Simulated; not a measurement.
**SiC(111) slab, H on both faces (350 atoms): from LDA to hybrid functionals**

What does exact exchange change in SiC(111) slab, H on both faces (350 atoms)?

Method: Kohn-Sham DFT, PBE+D4, PAW (set soft_2), plane waves.

### Step 1. Set-up

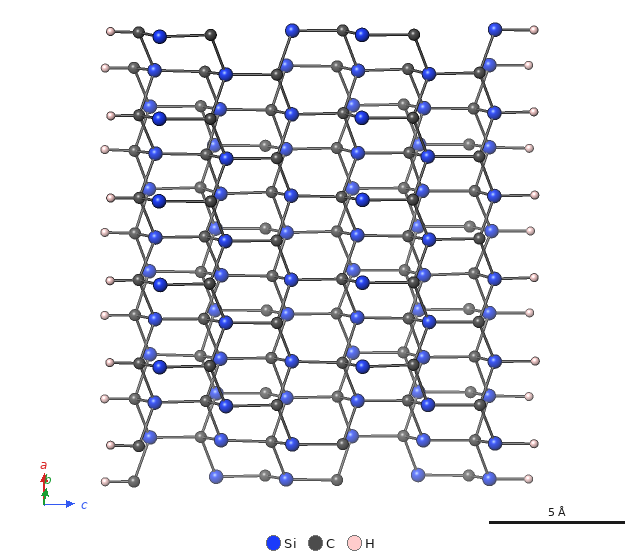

Start, viewed in part; silicon blue, carbon dark grey, hydrogen pink. Drawn is a slice 7 Å thick, seen along the normal of the ac plane.

The cell holds 350 atoms: 150 Si, 150 C and 50 H. Its edges and angles: a = 15.415 Å, b = 15.415 Å, c = 25.786 Å, α = 90.0°, β = 90.0°, γ = 60.0°. It derives from SiC (zinc-blende). Zinc-blende SiC (a = 4.36 Å), (111) slab of 12 atomic planes, 5 x 5 surface cells, H on the broken bonds of both faces, 10 Å of vacuum; displaced by a Gaussian of 0.02 Å. Regions: slab, 300 atoms (150 Si and 150 C); hydrogen, 50 atoms (50 H). Vacuum lies along c.

What the set-up can't give: Beside vacuum, support functions can miss their usual error bounds without a warning. Sampling is at Γ alone, for a cell whose shortest periodic width is 13 Å.

### Step 2. Plane-wave single point

This run is the reference for what follows, at a cutoff of 420 eV.

input.yaml reads:

```yaml
crystal:
  lattice:
    - [15.41493, 0.0, 0.0]
    - [7.70746, 13.34972, 0.0]
    - [0.0, 0.0, 25.78555]
  atoms:
    - { symbol: Si, position: [0.13199, 0.1322, 0.26044] }
    - { symbol: C, position: [0.20097, 0.0003, 0.23761] }
    - { symbol: Si, position: [0.06336, 0.06719, 0.35706] }
    - { symbol: C, position: [0.13215, 0.13496, 0.33422] }
    - { symbol: Si, position: [0.00252, 0.99987, 0.45598] }
    - { symbol: C, position: [0.06699, 0.06648, 0.43103] }
    - { symbol: Si, position: [0.13494, 0.13095, 0.55426] }
    - { symbol: C, position: [0.00082, 0.99835, 0.52902] }
    - { symbol: Si, position: [0.06639, 0.06769, 0.65153] }
    - { symbol: C, position: [0.13043, 0.13619, 0.62672] }
    - { symbol: Si, position: [0.00032, 0.00106, 0.74912] }
    - { symbol: C, position: [0.06701, 0.06642, 0.7238] }
    - { symbol: Si, position: [0.13369, 0.33269, 0.26091] }
    - { symbol: C, position: [0.19927, 0.19942, 0.23769] }
    - { symbol: Si, position: [0.06596, 0.26629, 0.35897] }
    - { symbol: C, position: [0.13324, 0.33477, 0.3344] }
    - { symbol: Si, position: [0.99972, 0.20065, 0.45594] }
    - { symbol: C, position: [0.06688, 0.26846, 0.42964] }
    - { symbol: Si, position: [0.13407, 0.33184, 0.55218] }
    - { symbol: C, position: [0.99829, 0.19943, 0.52936] }
    - { symbol: Si, position: [0.06735, 0.26583, 0.65033] }
    - { symbol: C, position: [0.1338, 0.33195, 0.62689] }
    - { symbol: Si, position: [0.99919, 0.19992, 0.74956] }
    - { symbol: C, position: [0.06544, 0.26574, 0.7237] }
    - { symbol: Si, position: [0.1329, 0.53339, 0.26065] }
    - { symbol: C, position: [0.19953, 0.39827, 0.23676] }
    - { symbol: Si, position: [0.06875, 0.46786, 0.3588] }
    - { symbol: C, position: [0.1363, 0.5326, 0.3346] }
    - { symbol: Si, position: [0.00284, 0.39777, 0.45528] }
    - { symbol: C, position: [0.06493, 0.46623, 0.43161] }
    - { symbol: Si, position: [0.13465, 0.53187, 0.55332] }
    - { symbol: C, position: [0.00047, 0.3975, 0.5287] }
    [... 312 atom lines left out ...]
    - { symbol: H, position: [0.99782, 0.40201, 0.19403] }
    - { symbol: H, position: [0.79798, 0.40138, 0.80604] }
    - { symbol: H, position: [0.00243, 0.59939, 0.19459] }
    - { symbol: H, position: [0.80091, 0.60214, 0.80528] }
    - { symbol: H, position: [0.00099, 0.79808, 0.19432] }
    - { symbol: H, position: [0.79832, 0.7993, 0.8044] }
kpoints:
  mp_grid: { grid: [1, 1, 1] }
hamiltonian:
  xc: pbe
  dispersion: d4
scf:
  occupations: { method: fermi_dirac, width: 0.025 }
output:
  forces: true
  populations: true
  dos:
    method: { smearing: { sigma: 0.08 } }
    de: 0.1
    projected:
      site_lists:
        C: [C]
        H: [H]
        Si: [Si]
        hydrogen: [300, 301, 302, 303, 304, 305, 306, 307, 308, 309, 310, 311, 312, 313, 314, 315, 316, 317, 318, 319, 320, 321, 322, 323, 324, 325, 326, 327, 328, 329, 330, 331, 332, 333, 334, 335, 336, 337, 338, 339, 340, 341, 342, 343, 344, 345, 346, 347, 348, 349]
  eigenvalues: true
  write_density: true
  write_potential: true
  volumetric_format: npy
```

Started as:

```
$ dft run input.yaml --threads 32 --pin off --max-ram 143360MiB --backend cuda --events-out ev --progress --plain --runs-dir out
```

Numbers of over 12 decimals in the logs are rounded to 6 here.

Log:

```text
Engine: dft, aarch64-unknown-linux-gnu
Pseudopotentials: kind: paw
Pseudopotential: Si, paw, valence charge 4, recommended cutoff 420 eV (normal), Si.paw
Pseudopotential: C, paw, valence charge 4, recommended cutoff 420 eV (normal), C.paw
Pseudopotential: H, paw, valence charge 1, recommended cutoff 420 eV (normal), H.paw
[... 5 lines on functional and potentials left out ...]
device memory: the entry about to start is reckoned to put 15.6 GiB on a device that reports 182.5 GiB free
GPU FFT provider: cuFFT
GPU libraries: cuBLAS 13.8.1, cuFFT 12.4.0, cuSOLVER 12.3.2
GPU matrix products: emulated (plane waves: as basis.precision tells), large ones in fixed point in workspaces of 1.00 GiB
Crystal: 350 atoms, lattice volume = 5306.279 Å³
Basis set: ecut = 420 eV, 103683 PW (Γ), exchange–correlation on 216×216×360 points (8 copies of the dense FFT grid, shifted against one another)
Bands: 975, of which v1, the nominal top of the filled ones, is band 625 counted from 1 (624 counted from 0)
Symmetry: 1 space group operations
Space group: P1 (ITA 1), of the structure as read, at distance tolerance 1.7e-4 Å
k-points: 1
[... 7 lines on functional and potentials left out ...]
Initial density: superposition of atomic densities (neutral atoms: chi_scale 0, normalization atom), corrected by the library's trained network
Initial wavefunctions: pseudopotential atomic-orbital guess
GPU buffer pool allocated for 2099520 grid points (all kernels)
GPU transforms: local potential and band sums: pruned to the plane-wave sphere, on 108×108×180
Functional: x = pbe(κ = 0.804, μ = 0.219515), c = pbe(β = 0.066725)
SCF iter   1: F=—  HF=-133952.582077 eV  |F-HF|=—  |Δ(HF+E_count)|=         —  Δρ=3.26e-3  dr2=4.29e0  ethr=1.77e-3  ⟨swp⟩=7.0  Hψ=5065  notcnv=0  defer=313
preconditioner: auto → Resta (q_TF=auto, 2.144 Å⁻¹)  ε∞=3.3  [insulator: Δε(μ)=1.853 eV  Ē_g=11.823 eV  σ=0.025 eV  W_gap=1.00  n_scr=880 (ndim 8)  ℏωp=18.0 eV  f_vac=0.329  D(μ)=0.00/eV (n_scr^D=0)  ε∞_Penn≈3.3  vacuum switching on, ρ_ref=1.0e-2 e/Å³]
SCF iter   2: F=—  HF=-133951.914936 eV  |F-HF|=—  |Δ(HF+E_count)|=   6.67e-1  Δρ=1.11e-3  dr2=1.17e-1  ethr=3.43e-4  ⟨swp⟩=2.0  Hψ=1124  notcnv=0  defer=338
SCF iter   3: F=—  HF=-133951.922620 eV  |F-HF|=—  |Δ(HF+E_count)|=   7.68e-3  Δρ=6.27e-4  dr2=2.75e-2  ethr=9.36e-6  ⟨swp⟩=2.0  Hψ=1247  notcnv=0  defer=344
SCF iter   4: F=—  HF=-133951.919758 eV  |F-HF|=—  |Δ(HF+E_count)|=   2.86e-3  Δρ=2.31e-4  dr2=8.03e-3  ethr=2.20e-6  ⟨swp⟩=2.0  Hψ=1256  notcnv=0  defer=344
SCF iter   5: F=—  HF=-133951.925780 eV  |F-HF|=—  |Δ(HF+E_count)|=   6.02e-3  Δρ=5.93e-5  dr2=3.52e-4  ethr=6.42e-7  ⟨swp⟩=2.0  Hψ=1026  notcnv=0  defer=344
SCF iter   6: F=—  HF=-133951.925786 eV  |F-HF|=—  |Δ(HF+E_count)|=   6.16e-6  Δρ=2.17e-5  dr2=3.48e-5  ethr=2.82e-8  ⟨swp⟩=3.0  Hψ=1876  notcnv=0  defer=344
SCF iter   7: F=—  HF=-133951.925433 eV  |F-HF|=—  |Δ(HF+E_count)|=   3.53e-4  Δρ=6.79e-6  dr2=3.78e-6  ethr=2.78e-9  ⟨swp⟩=2.0  Hψ=1600  notcnv=0  defer=344
SCF iter   8: F=—  HF=-133951.925433 eV  |F-HF|=—  |Δ(HF+E_count)|=   5.66e-7  Δρ=2.04e-6  dr2=2.21e-7  ethr=3.02e-10  ⟨swp⟩=2.0  Hψ=1106  notcnv=0  defer=344
SCF iter   9: F=-133951.925434 eV  HF=-133951.925434 eV  |F-HF|=1.48e-8  |Δ(HF+E_count)|=   9.05e-8  Δρ=6.26e-7  dr2=3.10e-8  ethr=8.00e-12  ⟨swp⟩=38.0  Hψ=11753  notcnv=0
SCF 1 converged in 9 iterations: F = -133951.925434 eV  dr2 = 3.10e-8
  greatest PAW one-centre occupation: 0.653 electrons in one spin orbital (limit 2), on the C atom at site 181 (counted from 0), in its partial waves of l = 0
WARN: The output density's exchange-correlation potential varies sharply where the density is thin. Do not read a vacuum level from v_tot or v_xc, or from such a field of the output density. On a cell that repeats whose density bears no net charge and no dipole along the vacuum's axis use v_es (v_loc + v_h of the components); [...]
SCF converged after 9 iterations
Free energy (F): -133951.925434 eV
Harris-Foulkes:  -133951.925434 eV  (|F-HF|=1.48e-8)
Internal energy: -133951.925434 eV  (E = F + TS)
E sigma→0 (E₀):  -133951.925434 eV
Fermi energy:    4.704654 eV
--- Per-component energies (eV) ---
  E_band       = -2736.181157
  E_kinetic    = 21024.084860
  E_local      = -469630.665653  (includes V_loc(G=0)·N_el)
  E_nonlocal   = 7873.330563
  E_hartree    = 228186.069725
  E_xc         = -16253.055818
  E_vxc        = -16952.391564  (∫ρ·V_xc dr)
  E_paw        = -91847.025282  (= ΣΔE_a)
  E_vpaw       = -1422.642137  (= ΣTr[D̂ρ^β])
  E_aug_tail   = -0.063111  (compensation charges beyond the density's cutoff)
  E_ewald      = 186786.077928
  E_disp       = -90.678646  (pairwise vdW)
  E_smearing   = -0.000000  (= −TS)
  E_closure    = 0.000000  (closes the sum)
  Σ components = -133951.925434   (vs F -133951.925434, Δ=0.00e0)
--- Forces (eV/Å), atoms counted from 1 ---
[... 350 lines of forces left out ...]
  max |Σ_I F_I| component: 1.37e-4 eV/Å
--- Band table (eV) ---
[... left out ...]
--- Löwdin populations: 350 sites ---
  site symbol       q [e]
[... 350 lines, one an atom, left out ...]
  spilling = 0.010238 (of n_electrons = 1250.000000)
```

Wall time 6 s (1 × NVIDIA GB200 with 32 threads of Arm Neoverse V2, shared host); peak memory 2.3 GiB.

That memory is the host's; the program planned up to 15.6 GiB on the GPU. Forces of this run were stored rounded, and per-atom blocks of the log weren't kept.

The program notes that the exchange-correlation potential is rough where the density is thin.

Numbers from this run:

```yaml
free_energy: -133951.9254 eV
free_energy_per_atom: -382.7198 eV/atom
scf_cycles: 9
r_m_s_force_component: 0.6358 eV/Å
longest_force: 3.972 eV/Å
fermi_energy: 4.705 eV
spacing_of_highest_filled_and_lowest_empty_level: 1.718 eV
spilling_of_the_projection: 0.01024
```

The r.m.s. force component of 0.64 eV/Å sets the scale for the differences below.

### Step 3. Functional HSE06+D4

HSE06 mixes in a quarter of exact exchange at short range, which counters self-interaction, at a higher cost. Besides, the parameters of the dispersion term change with the functional.

This step: Kohn-Sham DFT, HSE06+D4, PAW (set soft_2), plane waves.

input.yaml: that of step 2 with these lines changed.

```diff
@@ -10,3 +10,3 @@
 hamiltonian:
-  xc: pbe
+  xc: hse06
   dispersion: d4
@@ -27,4 +27 @@
   eigenvalues: true
-  write_density: true
-  write_potential: true
-  volumetric_format: npy
```

Log:

```text
[...]
GPU FFT provider: cuFFT
GPU libraries: cuBLAS 13.8.1, cuFFT 12.4.0, cuSOLVER 12.3.2
[...]
Crystal: 350 atoms, lattice volume = 5306.279 Å³
Basis set: ecut = 420 eV, 103683 PW (Γ), exchange–correlation on 216×216×360 points (8 copies of the dense FFT grid, shifted against one another)
Bands: 975, of which v1, the nominal top of the filled ones, is band 625 counted from 1 (624 counted from 0)
Symmetry: 1 space group operations
[...]
k-points: 1
[...]
GPU buffer pool allocated for 2099520 grid points (all kernels)
[...]
SCF iter   1: F=—  HF=-133943.264812 eV  |F-HF|=—  |Δ(HF+E_count)|=         —  Δρ=3.27e-3  dr2=4.06e0  ethr=1.77e-3  ⟨swp⟩=13.0  Hψ=7123  notcnv=0  reapply=1
[...]
SCF iter   6: F=—  HF=-133942.653987 eV  |F-HF|=—  |Δ(HF+E_count)|=   1.51e-3  Δρ=9.43e-5  dr2=1.04e-3  ethr=1.83e-7  ⟨swp⟩=7.0  Hψ=2094  notcnv=0  defer=21
SCF iter   7: F=-133942.654171 eV  HF=-133942.654196 eV  |F-HF|=2.50e-5  |Δ(HF+E_count)|=   2.09e-4  Δρ=4.34e-5  dr2=1.75e-4  ethr=8.33e-8  ⟨swp⟩=5.0  Hψ=1896  notcnv=0  defer=29
SCF 1 stopped early in 7 iterations: F = -133942.654171 eV  dr2 = 1.75e-4
[...]
GPU FFT provider: cuFFT
GPU libraries: cuBLAS 13.8.1, cuFFT 12.4.0, cuSOLVER 12.3.2
[...]
GPU buffer pool allocated for 2099520 grid points (all kernels)
[...]
Exchange kernel: α = 0.2500, screened, ω = 0.2079 Å⁻¹, Wigner–Seitz truncation, v(0) = 1032.5613 eV·Å³, q-mesh 1×1×1, nearest image of the exchange supercell L = 15.41 Å, pair-density grid 64×64×120, without the augmentation charges, whose exchange is taken in its separable form (sized by the pseudopotential files, [...]
Frozen-core exchange: fock
SCF iter   1: F=—  HF=-134039.506575 eV  |F-HF|=—  |Δ(HF+E_count)|=         —  Δρ=4.36e-3  dr2=6.01e-1  ethr=1.40e-7  ⟨swp⟩=20.0  Hψ=8678  notcnv=55  reapply=1
[...]
SCF iter   7: F=—  HF=-134039.609219 eV  |F-HF|=—  |Δ(HF+E_count)|=   4.12e-3  Δρ=6.81e-5  dr2=2.60e-4  ethr=4.62e-8  ⟨swp⟩=6.0  Hψ=2765  notcnv=0  defer=13
SCF iter   8: F=-134039.609133 eV  HF=-134039.609141 eV  |F-HF|=8.14e-6  |Δ(HF+E_count)|=   7.82e-5  Δρ=1.28e-5  dr2=2.44e-5  ethr=1.97e-8  ⟨swp⟩=3.0  Hψ=1825  notcnv=0  defer=16
SCF 2 stopped early in 8 iterations: F = -134039.609133 eV  dr2 = 2.44e-5
  Residual-converged pass: ⟨swp⟩=5.0  Hψ=2875  notcnv=0  max |occ|·‖R‖ = 6.2e-6 eV (tolerance 6.7e-6 eV)  dr2=2.36e-5  dr2_onsite=9.16e-8  max |Δocc| = 0.0e0
[...]
hybrid outer 1: dexx = +4.036e-1 eV, tail = 1.36e-4 eV
GPU FFT provider: cuFFT
GPU libraries: cuBLAS 13.8.1, cuFFT 12.4.0, cuSOLVER 12.3.2
[...]
GPU buffer pool allocated for 2099520 grid points (all kernels)
[...]
Frozen-core exchange: fock
SCF iter   1: F=—  HF=-134039.606314 eV  |F-HF|=—  |Δ(HF+E_count)|=         —  Δρ=9.68e-6  dr2=1.37e-5  ethr=5.44e-8  ⟨swp⟩=20.0  Hψ=4662  notcnv=17  reapply=1
[...]
SCF iter   4: F=-134039.606314 eV  HF=-134039.606314 eV  |F-HF|=1.00e-8  |Δ(HF+E_count)|=   1.10e-7  Δρ=7.44e-7  dr2=3.68e-8  ethr=4.86e-11  ⟨swp⟩=6.0  Hψ=1931  notcnv=0  defer=23
SCF 3 converged in 4 iterations: F = -134039.606314 eV  dr2 = 3.68e-8
[...]
hybrid outer 2: dexx = +1.371e-6 eV, tail = 7.94e-8 eV, Δε = 9.94e-4 eV (about 3.17e-5 eV left of the loop's levels), ΔF = 2.82e-3 eV/Å (tail 3.08e-4)
hybrid SCF converged: 2 outer / 12 inner (+7 warm-up), last move |dexx| = 1.37e-6 eV, tail = 7.94e-8 eV
Stability not checked: this state was not tested for a lower state beside it, because the functional holds exact exchange (a hybrid, or Hartree-Fock), whose exchange loop this test does not read (fock_operator; see scf.lower_state_search)
Free energy (F): -134039.606314 eV
Frozen-core exchange: fock
[...]
Internal energy: -134039.606314 eV  (E = F + TS)
E sigma→0 (E₀):  -134039.606314 eV
Fermi energy:    4.547109 eV
[...]
Σ components = -134039.606314   (vs F -134039.606314, Δ=0.00e0)
--- Forces (eV/Å), atoms counted from 1 ---
[... 350 lines of forces left out ...]
  max |Σ_I F_I| component: 1.34e-4 eV/Å
--- Band table (eV) ---
[... left out ...]
--- Löwdin populations: 350 sites ---
  site symbol       q [e]
[... 350 lines, one an atom, left out ...]
  spilling = 0.010750 (of n_electrons = 1250.000000)
```

It took 41 s on 1 × NVIDIA GB200 with 32 threads; peak memory 7.1 GiB; 2.7 min of CPU time.

That memory is the host's; the program planned up to 22.1 GiB on the GPU.

Forces differ from the reference by 51 meV/Å r.m.s., 8.0 % of their size; the gap by +0.93 eV. It took 41 s and 19 cycles; the reference's time can't be set against it, since the two runs asked for unlike analyses.

Read from the output:

```yaml
free_energy: -134039.6063 eV
free_energy_per_atom: -382.9703 eV/atom
scf_cycles: 19
r_m_s_force_component: 0.6562 eV/Å
longest_force: 4.064 eV/Å
fermi_energy: 4.547 eV
spacing_of_highest_filled_and_lowest_empty_level: 2.648 eV
spilling_of_the_projection: 0.01075
```

Length of the force by element:

```
element  coordination  atoms  mean length of the force (eV/Å)  spread   least  most
      C           all    150                             1.09   0.607   0.138  4.06
      H           all     50                            0.547   0.523  0.0443  2.62
     Si           all    150                             1.04   0.433   0.211  2.43
```

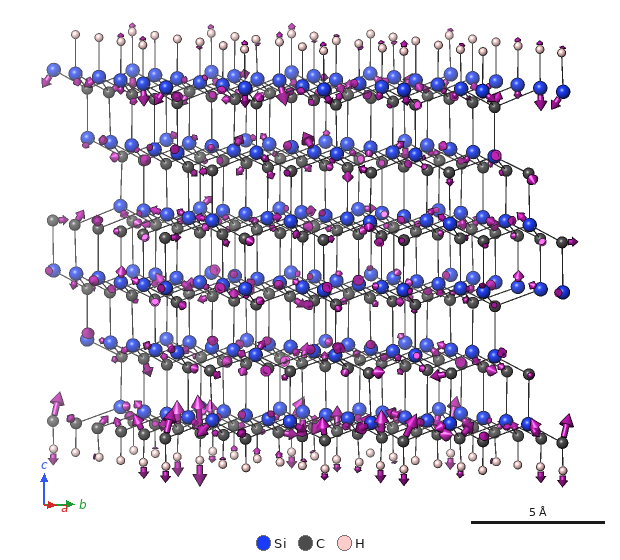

Forces as arrows; the longest in the cell is 4.06 eV/Å. Bonds to atoms that aren't drawn are left out. Some periodic images of atoms are drawn too.

Löwdin charges by element (they lack the spilled electrons, 0.038 e an atom on average):

```
element  coordination  atoms  mean charge (e)  spread   least    most
      C           all    150           -0.997  0.0225   -1.04  -0.937
      H           all     50            0.053   0.154  -0.111   0.226
     Si           all    150             1.07  0.0544   0.933    1.14
```

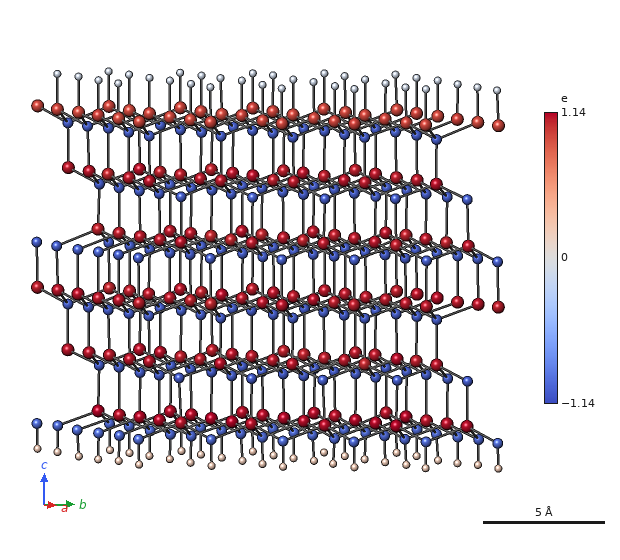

Atoms coloured by Löwdin charge. Bonds to atoms that aren't drawn are left out. Some periodic images of atoms are drawn too.

By region:

```
  region  atoms  mean length of the force (eV/Å)
    slab    300                             1.06
hydrogen     50                            0.547
```

States in the cell by windows of 1 eV, zero at the Fermi level; some projections on atomic orbitals stand beside the total:

```
from (eV)  to (eV)  total    C p  Si p  Si s   C s
      -14      -13   92.3    3.1  29.0   7.3  49.3
      -13      -12    3.3    0.0   1.1   0.1   1.9
      -12      -11    0.0    0.0   0.0   0.0   0.0
      -11      -10   28.8   13.6   7.2   6.3   0.9
      -10       -9  118.4   56.5  17.8  33.0   5.8
       -9       -8   68.6   32.7   9.9  14.4   7.3
       -8       -7   58.7   29.1  14.0   5.7   6.2
       -7       -6  116.7   62.5  35.2   6.7   4.4
       -6       -5  113.3   63.2  33.4   5.2   3.9
       -5       -4  169.9  103.7  47.9   5.5   4.0
       -4       -3  142.1   95.8  34.6   1.8   2.2
       -3       -2  107.2   82.1  19.9   0.3   0.4
       -2       -1   26.3   22.2   3.0   0.0   0.0
       -1        1    0.0    0.0   0.0   0.0   0.0
        1        2   12.4    0.4   6.4   0.2   3.3
        2        3   29.0    3.0  13.3   1.1   5.6
        3        4   72.5    8.7  26.5   3.2   8.6
        4        5  149.3   25.9  53.4  12.1   9.4
```

The curve was stored every 0.10 eV, coarse against its broadening of 0.08 eV, so these counts are rough.

Between -19 and -14 eV lie 204 more states.

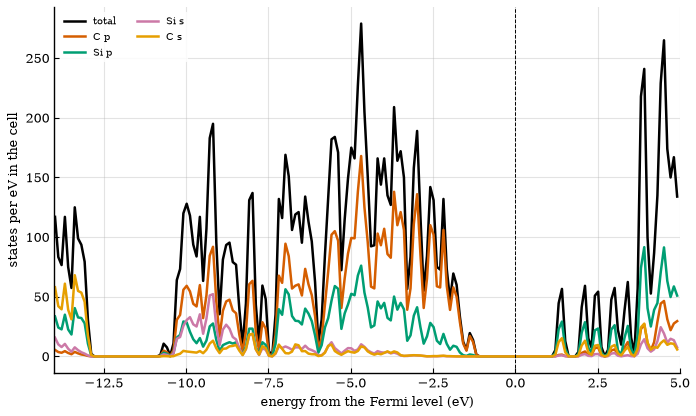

Total and projected density of states, with the broadening of the input.

Not all projections were asked for or kept, so they needn't add up to the total.

The levels nearest the highest filled one (over half full), pooled over k-points and spins:

```
level less the highest filled one (eV)  occupation
                                -0.476           2
                                -0.462           2
                                -0.349           2
                                -0.339           2
                               -0.0758           2
                                     0           2
                                  2.65           0
                                  2.66           0
                                  2.69           0
                                  2.70           0
                                  2.73           0
                                  2.76           0
```

### Step 4. Functional r2SCAN+D4 (500 eV)

The meta-GGA r2SCAN uses the kinetic energy density as well as the density and its gradient. Besides, the parameters of the dispersion term change with the functional and the cutoff goes from 420 to 500 eV.

This step: Kohn-Sham DFT, r2SCAN+D4, PAW (set soft_2), plane waves.

input.yaml: that of step 3 with these lines changed.

```diff
@@ -10,3 +10,3 @@
 hamiltonian:
-  xc: hse06
+  xc: r2scan
   dispersion: d4
```

Log:

```text
[...]
GPU FFT provider: cuFFT
GPU libraries: cuBLAS 13.8.1, cuFFT 12.4.0, cuSOLVER 12.3.2
[...]
Crystal: 350 atoms, lattice volume = 5306.279 Å³
Basis set: ecut = 500 eV, 134699 PW (Γ), exchange–correlation on 480×480×768 points (64 copies of the dense FFT grid, shifted against one another)
Bands: 975, of which v1, the nominal top of the filled ones, is band 625 counted from 1 (624 counted from 0)
Symmetry: 1 space group operations
[...]
k-points: 1
[...]
GPU buffer pool allocated for 2764800 grid points (all kernels)
[...]
SCF iter   1: F=—  HF=-134518.461053 eV  |F-HF|=—  |Δ(HF+E_count)|=         —  Δρ=5.75e-3  dr2=5.67e0  dr2_τ=3.00e1  ethr=1.77e-3  ⟨swp⟩=7.0  Hψ=5131  notcnv=0  defer=316
[...]
SCF iter   8: F=—  HF=-134522.975190 eV  |F-HF|=—  |Δ(HF+E_count)|=   6.71e-6  Δρ=1.83e-6  dr2=3.06e-7  dr2_τ=1.86e-8  ethr=2.78e-10  ⟨swp⟩=2.0  Hψ=1255  notcnv=0  defer=344
SCF iter   9: F=-134522.975191 eV  HF=-134522.975191 eV  |F-HF|=1.63e-8  |Δ(HF+E_count)|=   2.96e-7  Δρ=7.03e-7  dr2=4.41e-8  dr2_τ=3.42e-9  ethr=8.00e-12  ⟨swp⟩=28.0  Hψ=9327  notcnv=0
SCF 1 converged in 9 iterations: F = -134522.975191 eV  dr2 = 4.41e-8
[...]
SCF converged after 9 iterations
Free energy (F): -134522.975191 eV
[...]
Internal energy: -134522.975191 eV  (E = F + TS)
E sigma→0 (E₀):  -134522.975191 eV
Fermi energy:    4.739759 eV
[...]
Σ components = -134522.975191   (vs F -134522.975191, Δ=0.00e0)
--- Forces (eV/Å), atoms counted from 1 ---
[... 350 lines of forces left out ...]
  max |Σ_I F_I| component: 6.95e-5 eV/Å
--- Band table (eV) ---
[... left out ...]
--- Löwdin populations: 350 sites ---
  site symbol       q [e]
[... 350 lines, one an atom, left out ...]
  spilling = 0.010876 (of n_electrons = 1250.000000)
```

Elapsed: 7.2 s, on 1 × NVIDIA GB200 with 32 threads; peak memory 2.6 GiB; 47 s of CPU time.

That memory is the host's; the program planned up to 19.9 GiB on the GPU.

Forces differ from the reference by 52 meV/Å r.m.s., 8.2 % of their size; the gap by +0.35 eV.

(Part 1 of 3 ends here.)

[Logs are printed without paths, hosts, clocks, repeated set-up lines and the standing remarks that a program may print on its own settings, such as how far it seeks lower states.]

[Hosts, paths, dates, database ids (printed as entryN), source tags and the programs' standing remarks are cut or masked in the printed files.]
